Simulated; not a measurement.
Molecular dynamics of Si2PH6F (part 1 of 4)

Si2PH6F, SMILES F[SiH2]P[SiH3], computed with RKS PBE0/STO-3G.

It belongs to a series of runs on one base structure; here: dynamics from the start.

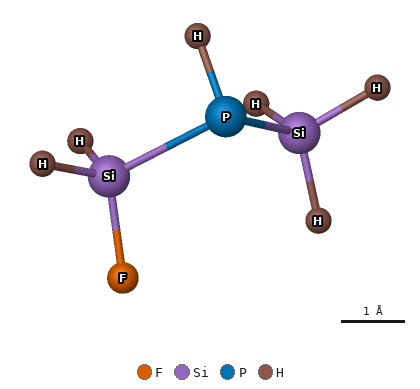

**Figure 1.** The structure as given in the input (ball-and-stick view, seen at a tilt).

### The input
```yaml
crystal:
  periodic: [false, false, false]
  atoms:
    - { symbol: F, position_ang: [-1.751335, 0.166613, 1.745614] }
    - { symbol: Si, position_ang: [-1.002845, 1.140067, 0.64482] }
    - { symbol: P, position_ang: [1.147143, 0.6163, 0.474867] }
    - { symbol: Si, position_ang: [0.85775, -1.351023, -0.484173] }
    - { symbol: H, position_ang: [-1.709732, 1.020389, -0.619677] }
    - { symbol: H, position_ang: [-1.129389, 2.517374, 1.081252] }
    - { symbol: H, position_ang: [1.273075, 1.296902, -0.750349] }
    - { symbol: H, position_ang: [-0.016313, -1.302541, -1.635386] }
    - { symbol: H, position_ang: [0.28634, -2.27597, 0.464904] }
    - { symbol: H, position_ang: [2.128508, -1.879311, -0.918971] }
basis:
  gaussian: { orbitals: STO-3G }
hamiltonian:
  xc: pbe0
md:
  timestep: 0.5
  n_steps: 266
  ensemble: nve
  temperature: 1000.0
  initial_velocities: maxwell_boltzmann
  seed: 425467
scf:
  lower_state_search: "off"
```

Run as:
```bash
dft run input.yaml --threads 1 --pin off --max-ram 2048MiB --backend cpu --events-out ev --progress --plain --runs-dir out
```

### The program's output
```
Engine: dft, aarch64-unknown-linux-gnu
Functional definition: PBE0
  parameter a = 0.25
  parameter kappa = 0.804
  parameter beta = 0.06672455060314922
  exchange = (1 - a)*pbe_x(kappa = kappa, mu = beta*pi^2/3) + a*exact_x
  correlation = pbe_c(beta = beta)
these checks for a lower state are left out or cut short: stability, starts, cluster_reference, orbital_swaps, neighbouring_geometries, increment
495 factors; integrals over basis functions are off by at most 1.0e-5 eV
mean field evaluation 1: about -27518.1196 eV, gradient 2.2e1 eV
mean field evaluation 2: about -27518.4719 eV, gradient 2.2e1 eV
mean field evaluation 4: about -27520.1011 eV, gradient 4.4e-1 eV
mean field evaluation 8: about -27520.0886 eV, gradient 2.4e-3 eV
mean field -27520.08858520 eV, -1011.3446017199 hartree, gradient 9.4e-6 eV, S^2 0.000000; 0 other end points of the search recorded, 0 dependent functions left out
the calculation of the forces begins
reference -27520.08860072 eV, -1011.3446022903 hartree; 29, 29 occupied and 9, 9 virtual orbitals, 495 factors
md step     0: t =     0.00 fs  T =  1000.0 K  F+E_penalty+E_count = -27520.08858520 eV  E_kin = 1.034080 eV  conserved = -27519.05450520 eV  (11 SCF iters)
these checks for a lower state are left out or cut short: stability, starts, cluster_reference, orbital_swaps, neighbouring_geometries, increment
495 factors; integrals over basis functions are off by at most 1.0e-5 eV
mean field evaluation 16: about -27520.0664 eV, gradient 6.4e-2 eV
mean field -27520.06641916 eV, -1011.3437871332 hartree, gradient 2.8e-6 eV, S^2 0.000000; 0 other end points of the search recorded, 0 dependent functions left out
the calculation of the forces begins
reference -27520.06643467 eV, -1011.3437877032 hartree; 29, 29 occupied and 9, 9 virtual orbitals, 495 factors
md step     1: t =     0.50 fs  T =   978.9 K  F+E_penalty+E_count = -27520.06641916 eV  E_kin = 1.012311 eV  conserved = -27519.05410773 eV  (17 SCF iters)
[... from here on the SCF iterations and repeated set-up lines of each step are left out, up to the last step ...]
md step     2: t =     1.00 fs  T =   920.8 K  F+E_penalty+E_count = -27520.00540148 eV  E_kin = 0.952171 eV  conserved = -27519.05323017 eV  (17 SCF iters)
md step     3: t =     1.50 fs  T =   838.5 K  F+E_penalty+E_count = -27519.91911709 eV  E_kin = 0.867027 eV  conserved = -27519.05208974 eV  (17 SCF iters)
md step     4: t =     2.00 fs  T =   748.9 K  F+E_penalty+E_count = -27519.82541750 eV  E_kin = 0.774463 eV  conserved = -27519.05095443 eV  (17 SCF iters)
md step     5: t =     2.50 fs  T =   669.3 K  F+E_penalty+E_count = -27519.74216947 eV  E_kin = 0.692082 eV  conserved = -27519.05008701 eV  (17 SCF iters)
md step     6: t =     3.00 fs  T =   612.5 K  F+E_penalty+E_count = -27519.68307551 eV  E_kin = 0.633396 eV  conserved = -27519.04967915 eV  (17 SCF iters)
md step     7: t =     3.50 fs  T =   584.9 K  F+E_penalty+E_count = -27519.65465934 eV  E_kin = 0.604872 eV  conserved = -27519.04978754 eV  (17 SCF iters)
md step     8: t =     4.00 fs  T =   585.1 K  F+E_penalty+E_count = -27519.65533825 eV  E_kin = 0.605011 eV  conserved = -27519.05032675 eV  (17 SCF iters)
md step     9: t =     4.50 fs  T =   604.9 K  F+E_penalty+E_count = -27519.67668545 eV  E_kin = 0.625563 eV  conserved = -27519.05112232 eV  (17 SCF iters)
md step    10: t =     5.00 fs  T =   632.6 K  F+E_penalty+E_count = -27519.70610795 eV  E_kin = 0.654121 eV  conserved = -27519.05198729 eV  (17 SCF iters)
md step    11: t =     5.50 fs  T =   654.8 K  F+E_penalty+E_count = -27519.72983755 eV  E_kin = 0.677070 eV  conserved = -27519.05276728 eV  (17 SCF iters)
md step    12: t =     6.00 fs  T =   659.7 K  F+E_penalty+E_count = -27519.73551330 eV  E_kin = 0.682175 eV  conserved = -27519.05333859 eV  (17 SCF iters)
md step    13: t =     6.50 fs  T =   638.9 K  F+E_penalty+E_count = -27519.71426565 eV  E_kin = 0.660672 eV  conserved = -27519.05359408 eV  (17 SCF iters)
md step    14: t =     7.00 fs  T =   589.0 K  F+E_penalty+E_count = -27519.66250374 eV  E_kin = 0.609070 eV  conserved = -27519.05343350 eV  (17 SCF iters)
md step    15: t =     7.50 fs  T =   513.2 K  F+E_penalty+E_count = -27519.58344612 eV  E_kin = 0.530650 eV  conserved = -27519.05279614 eV  (17 SCF iters)
md step    16: t =     8.00 fs  T =   421.8 K  F+E_penalty+E_count = -27519.48786885 eV  E_kin = 0.436134 eV  conserved = -27519.05173470 eV  (17 SCF iters)
md step    17: t =     8.50 fs  T =   331.3 K  F+E_penalty+E_count = -27519.39304083 eV  E_kin = 0.342566 eV  conserved = -27519.05047475 eV  (17 SCF iters)
md step    18: t =     9.00 fs  T =   260.7 K  F+E_penalty+E_count = -27519.31901083 eV  E_kin = 0.269609 eV  conserved = -27519.04940153 eV  (12 SCF iters)
md step    19: t =     9.50 fs  T =   226.0 K  F+E_penalty+E_count = -27519.28260535 eV  E_kin = 0.233685 eV  conserved = -27519.04892017 eV  (11 SCF iters)
md step    20: t =    10.00 fs  T =   234.1 K  F+E_penalty+E_count = -27519.29129049 eV  E_kin = 0.242044 eV  conserved = -27519.04924618 eV  (11 SCF iters)
md step    21: t =    10.50 fs  T =   280.1 K  F+E_penalty+E_count = -27519.33995499 eV  E_kin = 0.289680 eV  conserved = -27519.05027526 eV  (11 SCF iters)
md step    22: t =    11.00 fs  T =   349.0 K  F+E_penalty+E_count = -27519.41249332 eV  E_kin = 0.360855 eV  conserved = -27519.05163786 eV  (17 SCF iters)
md step    23: t =    11.50 fs  T =   420.2 K  F+E_penalty+E_count = -27519.48742289 eV  E_kin = 0.434537 eV  conserved = -27519.05288600 eV  (17 SCF iters)
md step    24: t =    12.00 fs  T =   474.9 K  F+E_penalty+E_count = -27519.54478088 eV  E_kin = 0.491102 eV  conserved = -27519.05367893 eV  (17 SCF iters)
md step    25: t =    12.50 fs  T =   500.6 K  F+E_penalty+E_count = -27519.57153134 eV  E_kin = 0.517669 eV  conserved = -27519.05386249 eV  (17 SCF iters)
md step    26: t =    13.00 fs  T =   493.9 K  F+E_penalty+E_count = -27519.56415915 eV  E_kin = 0.510704 eV  conserved = -27519.05345539 eV  (17 SCF iters)
md step    27: t =    13.50 fs  T =   460.2 K  F+E_penalty+E_count = -27519.52851965 eV  E_kin = 0.475915 eV  conserved = -27519.05260449 eV  (17 SCF iters)
md step    28: t =    14.00 fs  T =   412.0 K  F+E_penalty+E_count = -27519.47758772 eV  E_kin = 0.426046 eV  conserved = -27519.05154173 eV  (17 SCF iters)
md step    29: t =    14.50 fs  T =   364.8 K  F+E_penalty+E_count = -27519.42779673 eV  E_kin = 0.377256 eV  conserved = -27519.05054052 eV  (17 SCF iters)
md step    30: t =    15.00 fs  T =   333.5 K  F+E_penalty+E_count = -27519.39472845 eV  E_kin = 0.344877 eV  conserved = -27519.04985124 eV  (17 SCF iters)
md step    31: t =    15.50 fs  T =   328.4 K  F+E_penalty+E_count = -27519.38918676 eV  E_kin = 0.339562 eV  conserved = -27519.04962494 eV  (17 SCF iters)
md step    32: t =    16.00 fs  T =   352.9 K  F+E_penalty+E_count = -27519.41479315 eV  E_kin = 0.364922 eV  conserved = -27519.04987124 eV  (17 SCF iters)
md step    33: t =    16.50 fs  T =   403.5 K  F+E_penalty+E_count = -27519.46776061 eV  E_kin = 0.417286 eV  conserved = -27519.05047435 eV  (17 SCF iters)
md step    34: t =    17.00 fs  T =   471.3 K  F+E_penalty+E_count = -27519.53861016 eV  E_kin = 0.487350 eV  conserved = -27519.05125998 eV  (17 SCF iters)
md step    35: t =    17.50 fs  T =   544.3 K  F+E_penalty+E_count = -27519.61486198 eV  E_kin = 0.562799 eV  conserved = -27519.05206321 eV  (17 SCF iters)
md step    36: t =    18.00 fs  T =   610.1 K  F+E_penalty+E_count = -27519.68368721 eV  E_kin = 0.630928 eV  conserved = -27519.05275933 eV  (17 SCF iters)
md step    37: t =    18.50 fs  T =   658.3 K  F+E_penalty+E_count = -27519.73401475 eV  E_kin = 0.680763 eV  conserved = -27519.05325154 eV  (17 SCF iters)
md step    38: t =    19.00 fs  T =   681.5 K  F+E_penalty+E_count = -27519.75817183 eV  E_kin = 0.704718 eV  conserved = -27519.05345420 eV  (17 SCF iters)
md step    39: t =    19.50 fs  T =   676.9 K  F+E_penalty+E_count = -27519.75330402 eV  E_kin = 0.700018 eV  conserved = -27519.05328586 eV  (17 SCF iters)
md step    40: t =    20.00 fs  T =   647.8 K  F+E_penalty+E_count = -27519.72258963 eV  E_kin = 0.669887 eV  conserved = -27519.05270312 eV  (17 SCF iters)
md step    41: t =    20.50 fs  T =   603.4 K  F+E_penalty+E_count = -27519.67572669 eV  E_kin = 0.623960 eV  conserved = -27519.05176707 eV  (17 SCF iters)
md step    42: t =    21.00 fs  T =   558.1 K  F+E_penalty+E_count = -27519.62776691 eV  E_kin = 0.577075 eV  conserved = -27519.05069231 eV  (18 SCF iters)
md step    43: t =    21.50 fs  T =   527.8 K  F+E_penalty+E_count = -27519.59562656 eV  E_kin = 0.545801 eV  conserved = -27519.04982583 eV  (18 SCF iters)
md step    44: t =    22.00 fs  T =   525.3 K  F+E_penalty+E_count = -27519.59272998 eV  E_kin = 0.543216 eV  conserved = -27519.04951380 eV  (18 SCF iters)
md step    45: t =    22.50 fs  T =   555.0 K  F+E_penalty+E_count = -27519.62380013 eV  E_kin = 0.573879 eV  conserved = -27519.04992141 eV  (18 SCF iters)
md step    46: t =    23.00 fs  T =   610.7 K  F+E_penalty+E_count = -27519.68244045 eV  E_kin = 0.631514 eV  conserved = -27519.05092644 eV  (18 SCF iters)
md step    47: t =    23.50 fs  T =   677.7 K  F+E_penalty+E_count = -27519.75299982 eV  E_kin = 0.700820 eV  conserved = -27519.05217942 eV  (18 SCF iters)
md step    48: t =    24.00 fs  T =   737.5 K  F+E_penalty+E_count = -27519.81588404 eV  E_kin = 0.762613 eV  conserved = -27519.05327091 eV  (18 SCF iters)
md step    49: t =    24.50 fs  T =   773.6 K  F+E_penalty+E_count = -27519.85384891 eV  E_kin = 0.799956 eV  conserved = -27519.05389244 eV  (18 SCF iters)
md step    50: t =    25.00 fs  T =   776.5 K  F+E_penalty+E_count = -27519.85685183 eV  E_kin = 0.802943 eV  conserved = -27519.05390852 eV  (18 SCF iters)
md step    51: t =    25.50 fs  T =   745.5 K  F+E_penalty+E_count = -27519.82425535 eV  E_kin = 0.770895 eV  conserved = -27519.05335989 eV  (18 SCF iters)
md step    52: t =    26.00 fs  T =   688.4 K  F+E_penalty+E_count = -27519.76430578 eV  E_kin = 0.711886 eV  conserved = -27519.05241974 eV  (18 SCF iters)
md step    53: t =    26.50 fs  T =   619.0 K  F+E_penalty+E_count = -27519.69144578 eV  E_kin = 0.640093 eV  conserved = -27519.05135296 eV  (18 SCF iters)
md step    54: t =    27.00 fs  T =   552.9 K  F+E_penalty+E_count = -27519.62221151 eV  E_kin = 0.571770 eV  conserved = -27519.05044138 eV  (18 SCF iters)
md step    55: t =    27.50 fs  T =   503.7 K  F+E_penalty+E_count = -27519.57081075 eV  E_kin = 0.520900 eV  conserved = -27519.04991083 eV  (18 SCF iters)
md step    56: t =    28.00 fs  T =   479.4 K  F+E_penalty+E_count = -27519.54563692 eV  E_kin = 0.495787 eV  conserved = -27519.04985040 eV  (18 SCF iters)
md step    57: t =    28.50 fs  T =   481.2 K  F+E_penalty+E_count = -27519.54782329 eV  E_kin = 0.497622 eV  conserved = -27519.05020169 eV  (18 SCF iters)
md step    58: t =    29.00 fs  T =   504.1 K  F+E_penalty+E_count = -27519.57205096 eV  E_kin = 0.521243 eV  conserved = -27519.05080779 eV  (18 SCF iters)
md step    59: t =    29.50 fs  T =   539.0 K  F+E_penalty+E_count = -27519.60888264 eV  E_kin = 0.557385 eV  conserved = -27519.05149787 eV  (18 SCF iters)
md step    60: t =    30.00 fs  T =   575.7 K  F+E_penalty+E_count = -27519.64742297 eV  E_kin = 0.595282 eV  conserved = -27519.05214088 eV  (18 SCF iters)
md step    61: t =    30.50 fs  T =   604.2 K  F+E_penalty+E_count = -27519.67743953 eV  E_kin = 0.624780 eV  conserved = -27519.05265949 eV  (18 SCF iters)
md step    62: t =    31.00 fs  T =   616.7 K  F+E_penalty+E_count = -27519.69072362 eV  E_kin = 0.637722 eV  conserved = -27519.05300208 eV  (18 SCF iters)
md step    63: t =    31.50 fs  T =   608.2 K  F+E_penalty+E_count = -27519.68201534 eV  E_kin = 0.628897 eV  conserved = -27519.05311829 eV  (18 SCF iters)
md step    64: t =    32.00 fs  T =   577.3 K  F+E_penalty+E_count = -27519.64987157 eV  E_kin = 0.596927 eV  conserved = -27519.05294484 eV  (18 SCF iters)
md step    65: t =    32.50 fs  T =   527.2 K  F+E_penalty+E_count = -27519.59759033 eV  E_kin = 0.545152 eV  conserved = -27519.05243826 eV  (18 SCF iters)
md step    66: t =    33.00 fs  T =   466.2 K  F+E_penalty+E_count = -27519.53373936 eV  E_kin = 0.482108 eV  conserved = -27519.05163107 eV  (18 SCF iters)
md step    67: t =    33.50 fs  T =   406.9 K  F+E_penalty+E_count = -27519.47143530 eV  E_kin = 0.420744 eV  conserved = -27519.05069171 eV  (18 SCF iters)
md step    68: t =    34.00 fs  T =   363.3 K  F+E_penalty+E_count = -27519.42558694 eV  E_kin = 0.375672 eV  conserved = -27519.04991504 eV  (18 SCF iters)
md step    69: t =    34.50 fs  T =   346.9 K  F+E_penalty+E_count = -27519.40830663 eV  E_kin = 0.358687 eV  conserved = -27519.04961952 eV  (18 SCF iters)
md step    70: t =    35.00 fs  T =   361.8 K  F+E_penalty+E_count = -27519.42411747 eV  E_kin = 0.374140 eV  conserved = -27519.04997789 eV  (18 SCF iters)
md step    71: t =    35.50 fs  T =   402.8 K  F+E_penalty+E_count = -27519.46740852 eV  E_kin = 0.416502 eV  conserved = -27519.05090642 eV  (18 SCF iters)
md step    72: t =    36.00 fs  T =   456.1 K  F+E_penalty+E_count = -27519.52374635 eV  E_kin = 0.471653 eV  conserved = -27519.05209312 eV  (18 SCF iters)
md step    73: t =    36.50 fs  T =   504.3 K  F+E_penalty+E_count = -27519.57462404 eV  E_kin = 0.521480 eV  conserved = -27519.05314392 eV  (18 SCF iters)
md step    74: t =    37.00 fs  T =   531.7 K  F+E_penalty+E_count = -27519.60352787 eV  E_kin = 0.549790 eV  conserved = -27519.05373781 eV  (18 SCF iters)
md step    75: t =    37.50 fs  T =   529.2 K  F+E_penalty+E_count = -27519.60096088 eV  E_kin = 0.547242 eV  conserved = -27519.05371880 eV  (18 SCF iters)
md step    76: t =    38.00 fs  T =   496.9 K  F+E_penalty+E_count = -27519.56694569 eV  E_kin = 0.513828 eV  conserved = -27519.05311761 eV  (18 SCF iters)
md step    77: t =    38.50 fs  T =   443.4 K  F+E_penalty+E_count = -27519.51059528 eV  E_kin = 0.458464 eV  conserved = -27519.05213168 eV  (18 SCF iters)
md step    78: t =    39.00 fs  T =   383.0 K  F+E_penalty+E_count = -27519.44707532 eV  E_kin = 0.396012 eV  conserved = -27519.05106347 eV  (18 SCF iters)
md step    79: t =    39.50 fs  T =   331.4 K  F+E_penalty+E_count = -27519.39289589 eV  E_kin = 0.342666 eV  conserved = -27519.05022957 eV  (18 SCF iters)
md step    80: t =    40.00 fs  T =   300.9 K  F+E_penalty+E_count = -27519.36101014 eV  E_kin = 0.311165 eV  conserved = -27519.04984551 eV  (18 SCF iters)
md step    81: t =    40.50 fs  T =   297.4 K  F+E_penalty+E_count = -27519.35744272 eV  E_kin = 0.307489 eV  conserved = -27519.04995391 eV  (18 SCF iters)
md step    82: t =    41.00 fs  T =   319.2 K  F+E_penalty+E_count = -27519.38055406 eV  E_kin = 0.330121 eV  conserved = -27519.05043315 eV  (18 SCF iters)
md step    83: t =    41.50 fs  T =   359.5 K  F+E_penalty+E_count = -27519.42280200 eV  E_kin = 0.371716 eV  conserved = -27519.05108610 eV  (18 SCF iters)
md step    84: t =    42.00 fs  T =   408.1 K  F+E_penalty+E_count = -27519.47374277 eV  E_kin = 0.422007 eV  conserved = -27519.05173552 eV  (18 SCF iters)
md step    85: t =    42.50 fs  T =   455.1 K  F+E_penalty+E_count = -27519.52283499 eV  E_kin = 0.470561 eV  conserved = -27519.05227437 eV  (18 SCF iters)
md step    86: t =    43.00 fs  T =   491.8 K  F+E_penalty+E_count = -27519.56125094 eV  E_kin = 0.508591 eV  conserved = -27519.05266038 eV  (18 SCF iters)
md step    87: t =    43.50 fs  T =   512.4 K  F+E_penalty+E_count = -27519.58272687 eV  E_kin = 0.529853 eV  conserved = -27519.05287349 eV  (18 SCF iters)
md step    88: t =    44.00 fs  T =   513.6 K  F+E_penalty+E_count = -27519.58398222 eV  E_kin = 0.531096 eV  conserved = -27519.05288662 eV  (17 SCF iters)
md step    89: t =    44.50 fs  T =   495.6 K  F+E_penalty+E_count = -27519.56517474 eV  E_kin = 0.512517 eV  conserved = -27519.05265787 eV  (17 SCF iters)
md step    90: t =    45.00 fs  T =   462.6 K  F+E_penalty+E_count = -27519.53048313 eV  E_kin = 0.478324 eV  conserved = -27519.05215907 eV  (17 SCF iters)
md step    91: t =    45.50 fs  T =   422.5 K  F+E_penalty+E_count = -27519.48836953 eV  E_kin = 0.436938 eV  conserved = -27519.05143195 eV  (17 SCF iters)
md step    92: t =    46.00 fs  T =   386.9 K  F+E_penalty+E_count = -27519.45071174 eV  E_kin = 0.400076 eV  conserved = -27519.05063560 eV  (17 SCF iters)
md step    93: t =    46.50 fs  T =   367.6 K  F+E_penalty+E_count = -27519.43019945 eV  E_kin = 0.380173 eV  conserved = -27519.05002674 eV  (17 SCF iters)
md step    94: t =    47.00 fs  T =   373.8 K  F+E_penalty+E_count = -27519.43635584 eV  E_kin = 0.386496 eV  conserved = -27519.04985998 eV  (17 SCF iters)
md step    95: t =    47.50 fs  T =   407.6 K  F+E_penalty+E_count = -27519.47171762 eV  E_kin = 0.421469 eV  conserved = -27519.05024825 eV  (17 SCF iters)
md step    96: t =    48.00 fs  T =   463.3 K  F+E_penalty+E_count = -27519.53015622 eV  E_kin = 0.479060 eV  conserved = -27519.05109573 eV  (17 SCF iters)
md step    97: t =    48.50 fs  T =   528.2 K  F+E_penalty+E_count = -27519.59837554 eV  E_kin = 0.546242 eV  conserved = -27519.05213314 eV  (17 SCF iters)
md step    98: t =    49.00 fs  T =   587.0 K  F+E_penalty+E_count = -27519.66003483 eV  E_kin = 0.607000 eV  conserved = -27519.05303450 eV  (17 SCF iters)
md step    99: t =    49.50 fs  T =   625.9 K  F+E_penalty+E_count = -27519.70078363 eV  E_kin = 0.647248 eV  conserved = -27519.05353595 eV  (17 SCF iters)
md step   100: t =    50.00 fs  T =   637.2 K  F+E_penalty+E_count = -27519.71240936 eV  E_kin = 0.658904 eV  conserved = -27519.05350510 eV  (17 SCF iters)
md step   101: t =    50.50 fs  T =   620.8 K  F+E_penalty+E_count = -27519.69493770 eV  E_kin = 0.641966 eV  conserved = -27519.05297148 eV  (17 SCF iters)
md step   102: t =    51.00 fs  T =   584.2 K  F+E_penalty+E_count = -27519.65622495 eV  E_kin = 0.604112 eV  conserved = -27519.05211279 eV  (17 SCF iters)
md step   103: t =    51.50 fs  T =   539.6 K  F+E_penalty+E_count = -27519.60924160 eV  E_kin = 0.558038 eV  conserved = -27519.05120320 eV  (17 SCF iters)
md step   104: t =    52.00 fs  T =   500.3 K  F+E_penalty+E_count = -27519.56788387 eV  E_kin = 0.517367 eV  conserved = -27519.05051660 eV  (17 SCF iters)
md step   105: t =    52.50 fs  T =   476.3 K  F+E_penalty+E_count = -27519.54276320 eV  E_kin = 0.492537 eV  conserved = -27519.05022598 eV  (17 SCF iters)
md step   106: t =    53.00 fs  T =   472.1 K  F+E_penalty+E_count = -27519.53851479 eV  E_kin = 0.488168 eV  conserved = -27519.05034643 eV  (17 SCF iters)
md step   107: t =    53.50 fs  T =   486.2 K  F+E_penalty+E_count = -27519.55347967 eV  E_kin = 0.502724 eV  conserved = -27519.05075609 eV  (17 SCF iters)
md step   108: t =    54.00 fs  T =   512.7 K  F+E_penalty+E_count = -27519.58143606 eV  E_kin = 0.530153 eV  conserved = -27519.05128261 eV  (17 SCF iters)
md step   109: t =    54.50 fs  T =   543.8 K  F+E_penalty+E_count = -27519.61416840 eV  E_kin = 0.562380 eV  conserved = -27519.05178826 eV  (17 SCF iters)
md step   110: t =    55.00 fs  T =   572.0 K  F+E_penalty+E_count = -27519.64364794 eV  E_kin = 0.591450 eV  conserved = -27519.05219782 eV  (16 SCF iters)
md step   111: t =    55.50 fs  T =   590.7 K  F+E_penalty+E_count = -27519.66329237 eV  E_kin = 0.610802 eV  conserved = -27519.05249058 eV  (16 SCF iters)
md step   112: t =    56.00 fs  T =   595.5 K  F+E_penalty+E_count = -27519.66845108 eV  E_kin = 0.615793 eV  conserved = -27519.05265771 eV  (16 SCF iters)
md step   113: t =    56.50 fs  T =   584.1 K  F+E_penalty+E_count = -27519.65666439 eV  E_kin = 0.603994 eV  conserved = -27519.05267002 eV  (16 SCF iters)
md step   114: t =    57.00 fs  T =   556.7 K  F+E_penalty+E_count = -27519.62813738 eV  E_kin = 0.575657 eV  conserved = -27519.05248001 eV  (16 SCF iters)
md step   115: t =    57.50 fs  T =   516.8 K  F+E_penalty+E_count = -27519.58642195 eV  E_kin = 0.534368 eV  conserved = -27519.05205354 eV  (16 SCF iters)
md step   116: t =    58.00 fs  T =   471.3 K  F+E_penalty+E_count = -27519.53878239 eV  E_kin = 0.487352 eV  conserved = -27519.05143065 eV  (16 SCF iters)
md step   117: t =    58.50 fs  T =   430.0 K  F+E_penalty+E_count = -27519.49539818 eV  E_kin = 0.444634 eV  conserved = -27519.05076370 eV  (17 SCF iters)
md step   118: t =    59.00 fs  T =   402.9 K  F+E_penalty+E_count = -27519.46690850 eV  E_kin = 0.416622 eV  conserved = -27519.05028689 eV  (17 SCF iters)
md step   119: t =    59.50 fs  T =   397.1 K  F+E_penalty+E_count = -27519.46081082 eV  E_kin = 0.410598 eV  conserved = -27519.05021305 eV  (17 SCF iters)
md step   120: t =    60.00 fs  T =   413.5 K  F+E_penalty+E_count = -27519.47825912 eV  E_kin = 0.427640 eV  conserved = -27519.05061879 eV  (18 SCF iters)
```

Timing: the PBE0/STO-3G dynamics run behind this (10 atoms in its input) took 6.6 min of wall time on one thread of Arm Neoverse V1, with a peak memory of 0.1 GiB. The host was shared with other jobs. The program was a development build.
